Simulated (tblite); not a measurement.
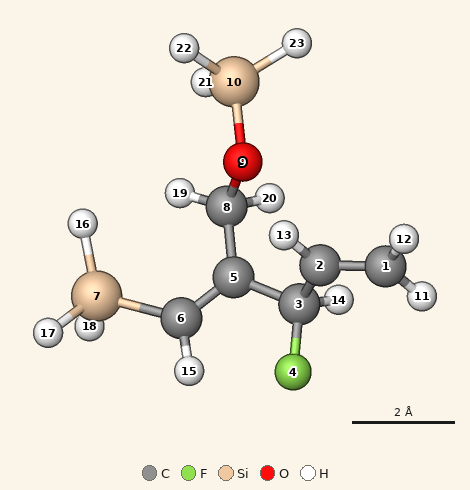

Fig. 1: The structure as given in the input (ball-and-stick view, seen at a tilt; atoms are numbered from 1 in the order of the input). Bond lengths as drawn: C–C 1.31 to 1.49 Å, C–F 1.40 Å, C–H 1.08 to 1.13 Å, C–O 1.41 Å, C–Si 1.82 Å, H–Si 1.46 to 1.49 Å and O–Si 1.70 Å.

# Geometry relaxation of C₆H₁₃FOSi₂ (part 1 of 3)

- system: C₆H₁₃FOSi₂
- method: GFN2-xTB geometry optimisation, gas phase (tblite 0.8.0)

### The program's output
```
step      E/eV     max force
  0    -862.33493    2.779
  1    -862.61956    1.396
  2    -862.74410    1.093
  3    -862.81610    0.855
  4    -862.87225    0.536
  5    -862.90705    0.464
  6    -862.93601    0.461
  7    -862.96493    0.359
  8    -862.98847    0.315
  9    -863.00825    0.336
 10    -863.02539    0.335
 11    -863.04205    0.295
 12    -863.05948    0.282
 13    -863.07630    0.252
 14    -863.09037    0.263
 15    -863.10138    0.197
 16    -863.10867    0.174
 17    -863.11402    0.128
 18    -863.11816    0.143
 19    -863.12272    0.163
 20    -863.12953    0.232
 21    -863.13841    0.244
 22    -863.14846    0.264
 23    -863.15858    0.240
 24    -863.16832    0.222
 25    -863.17768    0.263
 26    -863.18615    0.244
 27    -863.19263    0.223
 28    -863.19734    0.173
 29    -863.20139    0.160
 30    -863.20567    0.165
 31    -863.20962    0.130
 32    -863.21262    0.113
 33    -863.21508    0.112
 34    -863.21746    0.137
 35    -863.22054    0.167
 36    -863.22404    0.128
 37    -863.22724    0.128
 38    -863.22920    0.117
 39    -863.23226    0.110
 40    -863.23485    0.102
 41    -863.23740    0.130
 42    -863.23996    0.148
 43    -863.24339    0.140
 44    -863.24746    0.158
 45    -863.25116    0.126
 46    -863.25385    0.103
 47    -863.25602    0.086
 48    -863.25799    0.101
 49    -863.25945    0.076
 50    -863.26025    0.077
 51    -863.26103    0.079
 52    -863.26192    0.080
 53    -863.26325    0.113
 54    -863.26479    0.118
 55    -863.26607    0.070
 56    -863.26686    0.061
 57    -863.26753    0.056
 58    -863.26826    0.061
 59    -863.26916    0.077
 60    -863.27014    0.072
 61    -863.27115    0.098
 62    -863.27225    0.106
 63    -863.27346    0.089
 64    -863.27462    0.092
 65    -863.27557    0.070
 66    -863.27629    0.058
 67    -863.27691    0.052
 68    -863.27758    0.066
 69    -863.27835    0.079
 70    -863.27923    0.068
 71    -863.28024    0.072
 72    -863.28136    0.070
 73    -863.28251    0.076
 74    -863.28356    0.068
 75    -863.28444    0.049
 76    -863.28526    0.062
 77    -863.28633    0.088
 78    -863.28792    0.132
 79    -863.29011    0.139
 80    -863.29254    0.103
 81    -863.29487    0.101
 82    -863.29713    0.102
 83    -863.29944    0.126
 84    -863.30197    0.121
 85    -863.30370    0.300
 86    -863.30352    0.241
 87    -863.30799    0.103
 88    -863.30996    0.097
 89    -863.31342    0.150
 90    -863.31609    0.100
 91    -863.31966    0.140
 92    -863.32128    0.252
 93    -863.32344    0.088
 94    -863.32466    0.075
 95    -863.32663    0.083
 96    -863.32787    0.093
 97    -863.32987    0.114
 98    -863.33154    0.098
 99    -863.33329    0.083
100    -863.33496    0.089
101    -863.33659    0.112
102    -863.33796    0.080
103    -863.33866    0.097
104    -863.33934    0.145
105    -863.33997    0.050
106    -863.34070    0.077
107    -863.34146    0.128
108    -863.34242    0.113
109    -863.34360    0.087
110    -863.34494    0.061
111    -863.34617    0.056
112    -863.34706    0.055
113    -863.34776    0.056
114    -863.34853    0.061
115    -863.34928    0.070
116    -863.34988    0.088
117    -863.35051    0.065
118    -863.35128    0.046
119    -863.35187    0.062
120    -863.35264    0.048
121    -863.35319    0.057
122    -863.35360    0.046
123    -863.35393    0.039
124    -863.35425    0.042
125    -863.35460    0.049
126    -863.35499    0.053
127    -863.35534    0.044
128    -863.35555    0.023
129    -863.35565    0.016
130    -863.35572    0.022
131    -863.35579    0.020
132    -863.35587    0.018
133    -863.35593    0.013
134    -863.35596    0.010
135    -863.35598    0.009
```

### Trajectory as extended XYZ (Å, eV, eV/Å), 21 of the 136 frames kept, from step=0 to step=135
```
23
Properties=species:S:1:pos:R:3:forces:R:3 step=0 energy=-862.33493
C    -2.9380   -1.7396   -0.3014    0.1360   0.1620   0.2130
C    -2.0419   -0.8280    0.0789   -0.9760  -1.5390   0.4870
C    -1.5273    0.1150   -0.9463    0.1800  -0.4340   0.0180
F    -2.4900    1.1196   -1.1008    0.3750  -0.3790  -0.4150
C    -0.2367    0.6816   -0.4743    0.1010   0.9680  -0.0960
C    -0.1386    1.9815   -0.3182   -1.2220   1.1110  -0.1140
Si    1.3439    2.8847    0.2385    0.6610   1.5910   0.3760
C     0.9250   -0.1811   -0.2037   -0.9640  -2.0970  -1.5480
O     0.6138   -1.1238    0.8041    2.2300  -0.7690   0.3600
Si    1.9925   -2.0822    1.0557   -0.6180   0.2060   1.0670
H    -3.3002   -1.7676   -1.3345    0.1680  -0.1150   0.5550
H    -3.3525   -2.4559    0.4021    0.0370   0.2100  -0.2880
H    -1.6915   -0.8009    1.1275   -0.2050   0.2590  -0.9270
H    -1.3765   -0.4198   -1.9226   -0.4030   0.5460   0.4320
H    -1.0392    2.5871   -0.5362    0.6450  -0.2940   0.1010
H     2.3156    2.0557    0.9426    0.1360   0.1710   0.0980
H     0.8661    3.9952    1.1180    0.2260  -0.3860  -0.1780
H     1.9103    3.5268   -0.9728    0.0780  -0.1830   0.2320
H     1.8702    0.3151   -0.0258   -0.3020   0.2640  -0.0240
H     1.0344   -0.8279   -1.1237    0.2930   0.6540   0.1760
H     3.1301   -1.5701    0.2706   -0.1530  -0.1080   0.0500
H     2.3383   -1.9469    2.4925   -0.1950   0.0420  -0.4030
H     1.7874   -3.4913    0.7399   -0.2290   0.1220  -0.1720
23
Properties=species:S:1:pos:R:3:forces:R:3 step=7 energy=-862.96493
C    -2.9709   -1.7858   -0.2838    0.0750   0.0480   0.0150
C    -2.0663   -0.8904    0.0751   -0.2840  -0.1260   0.0240
C    -1.5264    0.0991   -0.9208   -0.2240  -0.1430  -0.0320
F    -2.4889    1.0740   -1.1591   -0.0890   0.0500   0.0610
C    -0.2453    0.7201   -0.4536   -0.0760  -0.0660  -0.1510
C    -0.1386    2.0341   -0.2934    0.0130  -0.0430   0.0180
Si    1.3784    2.9824    0.2566   -0.0910   0.1950   0.0160
C     0.8910   -0.2457   -0.2883    0.1020   0.0520   0.0310
O     0.7672   -1.1513    0.7890    0.0880  -0.0820  -0.1560
Si    2.0397   -2.1283    1.1338   -0.2710   0.1120   0.1440
H    -3.3106   -1.8149   -1.3126   -0.0160  -0.1550   0.1950
H    -3.4049   -2.4932    0.4093    0.0700   0.1450  -0.1320
H    -1.7054   -0.7812    1.0869   -0.0570  -0.0840  -0.0230
H    -1.4050   -0.3841   -1.8990    0.1560  -0.0840  -0.0700
H    -1.0226    2.6217   -0.5288    0.1250  -0.0420   0.1110
H     2.3349    2.1222    0.9553    0.0700   0.1480   0.0500
H     0.8877    4.0316    1.1651    0.1460  -0.0530  -0.1020
H     1.9704    3.5349   -0.9735    0.0440   0.0180   0.1680
H     1.7830    0.3425   -0.0997    0.2500   0.1270  -0.2240
H     1.0514   -0.8146   -1.2197   -0.1990   0.1170   0.0850
H     3.1238   -1.6146    0.3022    0.3120  -0.1030   0.0340
H     2.3214   -1.9360    2.5580   -0.1010  -0.0890  -0.1510
H     1.7313   -3.4954    0.7111   -0.0410   0.0570   0.0900
23
Properties=species:S:1:pos:R:3:forces:R:3 step=14 energy=-863.09037
C    -3.0038   -1.8270   -0.2766    0.0330   0.0120  -0.0250
C    -2.1179   -0.9094    0.0664    0.1100  -0.1630   0.0190
C    -1.5474    0.0780   -0.9202   -0.0100   0.0180  -0.0080
F    -2.5191    1.0393   -1.1678    0.0120   0.1250  -0.0140
C    -0.2587    0.7246   -0.4619    0.0160   0.0380   0.0630
C    -0.1233    2.0331   -0.2697   -0.1460   0.0280  -0.0250
Si    1.3813    3.0211    0.2706   -0.0030   0.0160   0.0390
C     0.9081   -0.2126   -0.3569    0.0490  -0.1260  -0.1390
O     0.8353   -1.1254    0.7068    0.0110   0.1170   0.0750
Si    2.0499   -2.1227    1.1384   -0.1720   0.0750   0.0400
H    -3.3507   -1.9247   -1.2935    0.0080   0.0200   0.0000
H    -3.4347   -2.5149    0.4333    0.0720   0.0860   0.0130
H    -1.7574   -0.8130    1.0776   -0.0550   0.0200   0.0840
H    -1.3842   -0.4066   -1.8957    0.0060  -0.0330   0.0070
H    -0.9977    2.6400   -0.4656   -0.1250   0.0280   0.0660
H     2.3801    2.2523    0.9938    0.1330  -0.1800   0.1380
H     0.9449    4.0873    1.1712   -0.0950   0.0450  -0.0420
H     2.0351    3.5767   -0.9123   -0.0190   0.0610  -0.1100
H     1.8169    0.3851   -0.2656    0.0750  -0.0020  -0.0100
H     0.9760   -0.7774   -1.2939    0.0110  -0.0790  -0.1310
H     3.2445   -1.7364    0.4045    0.2480   0.0250  -0.0670
H     2.2494   -1.9696    2.5699   -0.0840   0.0550   0.0680
H     1.6687   -3.4709    0.7575   -0.0760  -0.1870  -0.0430
23
Properties=species:S:1:pos:R:3:forces:R:3 step=20 energy=-863.12953
C    -2.9908   -1.8351   -0.2802   -0.0380   0.0030   0.0270
C    -2.1045   -0.9231    0.0676    0.0190   0.1370   0.0100
C    -1.5456    0.0737   -0.9158    0.1800   0.1400  -0.0400
F    -2.5087    1.0477   -1.1608   -0.0290  -0.0700   0.0070
C    -0.2542    0.7346   -0.4776    0.1280   0.0080   0.0890
C    -0.1378    2.0425   -0.2545    0.0250  -0.0050   0.0240
Si    1.3951    3.0191    0.2853   -0.1300  -0.1170  -0.0320
C     0.9223   -0.2051   -0.4083    0.0250  -0.0550  -0.0300
O     0.8719   -1.0777    0.6922    0.0760  -0.0080  -0.0310
Si    2.0431   -2.1236    1.1320    0.0030   0.0510  -0.0300
H    -3.3526   -1.9452   -1.2874    0.0570   0.0200  -0.1000
H    -3.4188   -2.4975    0.4471   -0.0380  -0.1170   0.0900
H    -1.7892   -0.8203    1.0938    0.0770   0.0510   0.0100
H    -1.3784   -0.4162   -1.8885   -0.0660   0.0140  -0.0070
H    -1.0331    2.6420   -0.4097    0.1070  -0.0760   0.1070
H     2.4004    2.2454    1.0304   -0.1270   0.0250  -0.0620
H     0.9266    4.1071    1.1456   -0.0290  -0.0060   0.0110
H     2.0283    3.5943   -0.9085   -0.0150  -0.0540   0.0010
H     1.8448    0.3803   -0.3415   -0.0340   0.0230  -0.1230
H     0.9565   -0.7935   -1.3383    0.0060  -0.0040   0.0500
H     3.3060   -1.7855    0.4507   -0.1150  -0.0530   0.0620
H     2.1808   -1.9560    2.5722   -0.0760   0.0300   0.0070
H     1.6334   -3.4810    0.7642   -0.0060   0.0640  -0.0400
23
Properties=species:S:1:pos:R:3:forces:R:3 step=27 energy=-863.19263
C    -2.9541   -1.8260   -0.2561    0.0920  -0.0650   0.0050
C    -2.0764   -0.9016    0.0863    0.0020   0.0480   0.0360
C    -1.5125    0.0813   -0.9093   -0.0730  -0.0450  -0.0530
F    -2.4840    1.0534   -1.1401    0.0510   0.0300   0.0430
C    -0.2082    0.7279   -0.5000   -0.1140   0.0210  -0.1900
C    -0.1362    2.0145   -0.1794   -0.0090  -0.0400   0.0510
Si    1.3694    3.0179    0.3063    0.0630  -0.0030   0.0110
C     0.9826   -0.1987   -0.5393   -0.1240   0.0710  -0.0210
O     1.0183   -0.9564    0.6336   -0.0060   0.0810   0.0350
Si    2.0187   -2.1195    1.1466    0.0690  -0.0010  -0.0660
H    -3.2737   -1.9642   -1.2772    0.0120   0.0110   0.0300
H    -3.3791   -2.4901    0.4770   -0.0290  -0.0020  -0.0230
H    -1.7831   -0.7694    1.1162    0.0730   0.0540   0.0000
H    -1.3875   -0.4109   -1.8847    0.0260  -0.0380  -0.0380
H    -1.0571    2.5845   -0.1904   -0.0790  -0.0900  -0.0350
H     2.3343    2.2275    1.0672    0.0360   0.0270   0.0360
H     0.8566    4.1310    1.0999    0.0320   0.0610   0.1110
H     1.9933    3.5628   -0.9018    0.0580  -0.0340  -0.0500
H     1.9027    0.3935   -0.6306   -0.0430  -0.0650   0.0230
H     0.9124   -0.8591   -1.4151    0.0000  -0.0210   0.0290
H     3.3674   -1.9349    0.5943   -0.0220  -0.0030   0.0550
H     1.9489   -1.8928    2.5816   -0.0050  -0.0670   0.0100
H     1.5427   -3.4434    0.7250   -0.0100   0.0710   0.0020
23
Properties=species:S:1:pos:R:3:forces:R:3 step=34 energy=-863.21746
C    -2.9071   -1.8350   -0.2336   -0.0270   0.0470  -0.0150
C    -2.0542   -0.8822    0.0972    0.0600  -0.0400  -0.0110
C    -1.5096    0.0835   -0.9314   -0.0890  -0.0770   0.0340
F    -2.4795    1.0636   -1.1320    0.0260  -0.0400  -0.0650
C    -0.1992    0.7311   -0.5485   -0.1280  -0.0360   0.0130
C    -0.1476    1.9943   -0.1390   -0.0180  -0.0360  -0.0440
Si    1.3560    3.0185    0.3228    0.0610  -0.0420   0.0220
C     0.9886   -0.1952   -0.6041   -0.0210   0.0800   0.0020
O     1.0865   -0.8661    0.6188    0.0240   0.0070   0.0150
Si    2.0040   -2.0903    1.1433    0.0210  -0.0460  -0.0180
H    -3.2180   -1.9716   -1.2585    0.0230  -0.0300   0.0260
H    -3.3626   -2.4950    0.4876    0.1210   0.0640   0.0060
H    -1.7442   -0.7138    1.1187   -0.0170   0.0060  -0.0440
H    -1.4079   -0.4263   -1.9031   -0.0310   0.0620   0.0230
H    -1.0948    2.5196   -0.0944    0.0160   0.0160  -0.0310
H     2.3196    2.2404    1.1004    0.0260   0.0120   0.0190
H     0.8599    4.1454    1.1158    0.0380   0.0040   0.0060
H     1.9973    3.5172   -0.9027   -0.0190  -0.0330   0.0360
H     1.9022    0.3871   -0.7681    0.0290   0.0100  -0.0180
H     0.8821   -0.9094   -1.4323   -0.0150  -0.0270   0.0670
H     3.3973   -1.9990    0.6844   -0.0680   0.0580   0.0300
H     1.8371   -1.9007    2.5746    0.0150   0.0020   0.0100
H     1.4895   -3.3892    0.6942   -0.0260   0.0400  -0.0620
23
Properties=species:S:1:pos:R:3:forces:R:3 step=40 energy=-863.23485
C    -2.8812   -1.8324   -0.2268    0.0210  -0.0350   0.0400
C    -2.0336   -0.8733    0.0926   -0.0360  -0.0100  -0.0500
C    -1.5228    0.0816   -0.9534    0.0110   0.0360  -0.0310
F    -2.4969    1.0530   -1.1594   -0.0440   0.0580   0.0070
C    -0.2177    0.7298   -0.5700    0.0650   0.0320   0.0670
C    -0.1647    1.9872   -0.1435    0.0160   0.0080   0.0320
Si    1.3551    2.9850    0.3412    0.0200   0.0530   0.0080
C     0.9754   -0.1890   -0.6033    0.0600  -0.0580   0.0470
O     1.1007   -0.8171    0.6448    0.0180   0.0260  -0.0010
Si    1.9905   -2.0781    1.1400   -0.0600   0.0790   0.0250
H    -3.1895   -1.9836   -1.2504   -0.0160  -0.0430   0.0700
H    -3.3056   -2.4875    0.5128   -0.0020  -0.0510   0.0060
H    -1.7158   -0.6851    1.1077   -0.0260  -0.0170  -0.0360
H    -1.4380   -0.4252   -1.9249    0.0660  -0.0420  -0.0160
H    -1.1137    2.5094   -0.0979    0.0530   0.0740  -0.0260
H     2.3396    2.2441    1.1281   -0.0230  -0.0770   0.0040
H     0.9026    4.1344    1.1329   -0.0230  -0.0460  -0.0310
H     1.9950    3.4677   -0.8907   -0.0050  -0.0240   0.0060
H     1.8886    0.3879   -0.8029   -0.0640  -0.0220  -0.0120
H     0.8624   -0.9462   -1.3896   -0.0170   0.0130  -0.0150
H     3.3886   -1.9636    0.7125   -0.0140   0.0000  -0.0150
H     1.8213   -1.9241    2.5776   -0.0160  -0.0130  -0.0430
H     1.4551   -3.3480    0.6327    0.0140   0.0560  -0.0370
23
Properties=species:S:1:pos:R:3:forces:R:3 step=47 energy=-863.25602
C    -2.8424   -1.8625   -0.2020   -0.0140  -0.0330  -0.0330
C    -2.0247   -0.8644    0.0681   -0.0460  -0.0140   0.0620
C    -1.5325    0.0941   -0.9843    0.0360  -0.0100   0.0360
F    -2.5103    1.0601   -1.1930    0.0160  -0.0120  -0.0220
C    -0.2328    0.7414   -0.5744    0.0620   0.0430  -0.0370
C    -0.1639    1.9891   -0.1239   -0.0210   0.0290  -0.0740
Si    1.3764    2.9481    0.3739   -0.0370   0.0180  -0.0240
C     0.9583   -0.1804   -0.6056    0.0380  -0.0170   0.0100
O     1.1388   -0.7195    0.6749   -0.0040  -0.0340  -0.0300
Si    1.9637   -2.0342    1.1368    0.0140   0.0490   0.0260
H    -3.1769   -2.0560   -1.2069   -0.0170  -0.0490  -0.0570
H    -3.2235   -2.5146    0.5642    0.0210  -0.0050   0.0210
H    -1.7046   -0.6554    1.0757    0.0310   0.0330   0.0730
H    -1.4235   -0.4248   -1.9486   -0.0170   0.0620  -0.0100
H    -1.0915    2.5489   -0.1039   -0.0160  -0.0110   0.0290
H     2.3407    2.1904    1.1693   -0.0330  -0.0440  -0.0110
H     0.9253    4.1149    1.1391    0.0120  -0.0340  -0.0010
H     2.0000    3.3984   -0.8774    0.0640   0.0030   0.0140
H     1.8608    0.3785   -0.8867   -0.0390   0.0080   0.0170
H     0.8153   -0.9838   -1.3418   -0.0350   0.0270   0.0640
H     3.3750   -1.9406    0.7556    0.0330  -0.0080  -0.0200
H     1.7580   -1.9539    2.5726   -0.0330   0.0110  -0.0100
H     1.4094   -3.2467    0.5284   -0.0140  -0.0110  -0.0240
23
Properties=species:S:1:pos:R:3:forces:R:3 step=54 energy=-863.26479
C    -2.8229   -1.8786   -0.1931    0.0100  -0.0240  -0.0120
C    -2.0272   -0.8597    0.0682    0.0500   0.0060   0.0010
C    -1.5354    0.0986   -0.9881    0.0080   0.0240   0.0160
F    -2.5123    1.0647   -1.2037    0.0040  -0.0200   0.0150
C    -0.2360    0.7507   -0.5779   -0.0480   0.0030  -0.0210
C    -0.1682    2.0035   -0.1427   -0.0120   0.0110   0.0190
Si    1.3836    2.9365    0.3711   -0.0500  -0.0600   0.0010
C     0.9519   -0.1754   -0.5984   -0.0750   0.0630  -0.0650
O     1.1533   -0.6843    0.6870   -0.0310   0.0130   0.0400
Si    1.9576   -2.0142    1.1352    0.0630   0.0110  -0.0010
H    -3.1597   -2.0986   -1.1933    0.0190  -0.0010  -0.0100
H    -3.1803   -2.5298    0.5861   -0.0020   0.0000   0.0010
H    -1.7018   -0.6395    1.0744   -0.0280   0.0140   0.0070
H    -1.4209   -0.4107   -1.9582   -0.0290   0.0100   0.0520
H    -1.0987    2.5588   -0.1048    0.0290  -0.0060  -0.0350
H     2.3120    2.1422    1.1743   -0.0220  -0.0220  -0.0080
H     0.9393    4.0949    1.1486    0.0160   0.0170  -0.0030
H     2.0441    3.3719   -0.8650    0.0500   0.0260   0.0040
H     1.8448    0.3757   -0.9111    0.0660   0.0210  -0.0140
H     0.7857   -0.9951   -1.3076    0.0050  -0.0240  -0.0110
H     3.3753   -1.9312    0.7653   -0.0070  -0.0100   0.0170
H     1.7173   -1.9574    2.5654   -0.0040  -0.0020   0.0120
H     1.3938   -3.1961    0.4787   -0.0130  -0.0500  -0.0080
23
Properties=species:S:1:pos:R:3:forces:R:3 step=61 energy=-863.27115
C    -2.7977   -1.8956   -0.1903   -0.0020   0.0190   0.0090
C    -2.0232   -0.8607    0.0734   -0.0190   0.0330   0.0220
C    -1.5458    0.1057   -0.9809    0.0010  -0.0210  -0.0110
F    -2.5316    1.0641   -1.1901    0.0190  -0.0180   0.0310
C    -0.2464    0.7622   -0.5846   -0.0290  -0.0270   0.0200
C    -0.1775    2.0179   -0.1596    0.0240   0.0400  -0.0860
Si    1.3850    2.9225    0.3624    0.0300  -0.0220   0.0300
C     0.9409   -0.1649   -0.5959   -0.0360   0.0150  -0.0100
O     1.1419   -0.6670    0.6949    0.0080  -0.0200  -0.0130
Si    1.9544   -1.9992    1.1290   -0.0160  -0.0380   0.0000
H    -3.1257   -2.1255   -1.1916    0.0390  -0.0140   0.0040
H    -3.1534   -2.5418    0.5939    0.0050  -0.0240  -0.0210
H    -1.7211   -0.6259    1.0830    0.0030   0.0080   0.0220
H    -1.4365   -0.4059   -1.9475   -0.0220  -0.0050  -0.0390
H    -1.1026    2.5813   -0.1444    0.0080   0.0070   0.0090
H     2.2695    2.0836    1.1657    0.0190  -0.0310   0.0370
H     0.9658    4.0811    1.1486   -0.0120   0.0520   0.0220
H     2.1095    3.3698   -0.8342   -0.0200  -0.0080  -0.0190
H     1.8395    0.3779   -0.9122   -0.0040   0.0080  -0.0120
H     0.7739   -0.9946   -1.2934   -0.0030   0.0040  -0.0370
H     3.3741   -1.9189    0.7697   -0.0030   0.0160   0.0040
H     1.7051   -1.9580    2.5582    0.0000  -0.0030   0.0110
H     1.3971   -3.1811    0.4561    0.0110   0.0270   0.0260
```

Timing: the GFN2-xTB geometry optimisation behind this (23 atoms in its input) took 2.7 s on one thread of Arm Neoverse N1, with a peak memory of 0.18 GiB. The host was shared with other jobs, which can slow a run.
